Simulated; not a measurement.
# Relaxation around a Ti interstitial in Si

A Ti interstitial in Si, a crystal with space group Fd3̄m: neutral, in a supercell of 65 atoms. The atoms were relaxed with PBE.

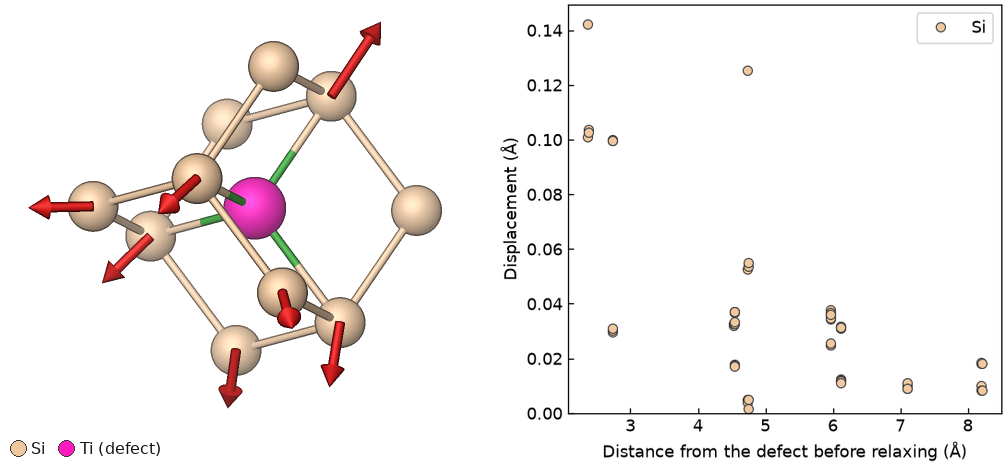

Left: the surroundings of the defect before relaxing, with arrows 11 times as long as the displacements. Right: how far each other atom moves.

The nearest neighbours of the Ti atom are four Si. Their distance from it grows from 2.37 to 2.46 Å on average. The largest displacement of another atom is 0.14 Å; beyond 5.5 Å, half the shortest distance between a defect and its periodic image, no atom moves by more than 0.04 Å.

Measured cost: 78 s on 4 threads of Arm Neoverse V2, shared host (relaxation of atoms, PBE, TiSi64, 65 atoms, k-mesh 1×1×1, cutoff 420 eV).
